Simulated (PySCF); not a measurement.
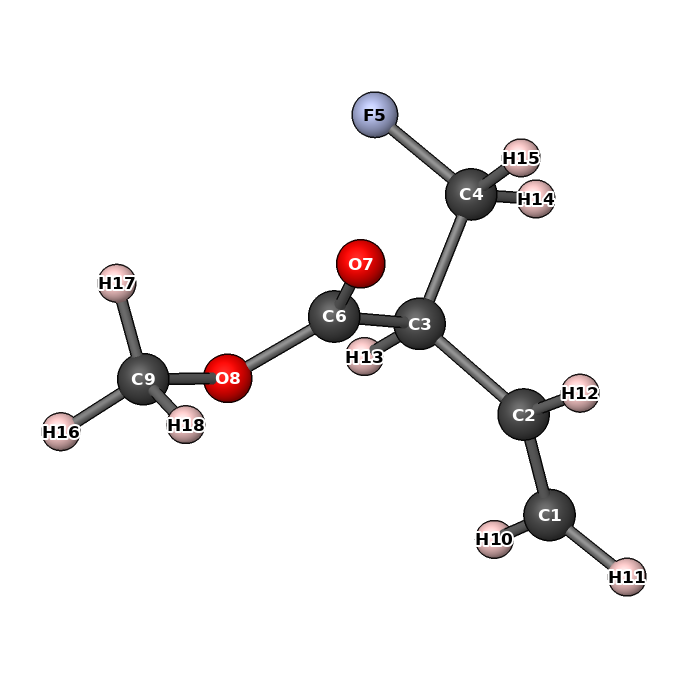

The questions are on isotropic NMR shieldings of the C atoms. Computed geometry: PBE0-D3(BJ)/def2-SVP optimisation. No frequency run is at hand to confirm it as a minimum. Level of theory: GIAO PBE0/pcSseg-1 NMR shielding, non-relativistic, IEF-PCM water (PySCF 2.14.0).

List the isotropic NMR shieldings of the C atoms.

```json
{"atom": "C1", "σ (ppm)": "53.4"}
{"atom": "C2", "σ (ppm)": "44.5"}
{"atom": "C3", "σ (ppm)": "128.4"}
{"atom": "C4", "σ (ppm)": "97.9"}
{"atom": "C6", "σ (ppm)": "3.5"}
{"atom": "C9", "σ (ppm)": "131.4"}
```

The PBE0/pcSseg-1 NMR shielding run behind this (18 atoms in its input) took 47 s (wall time) on one thread (processor not recorded).
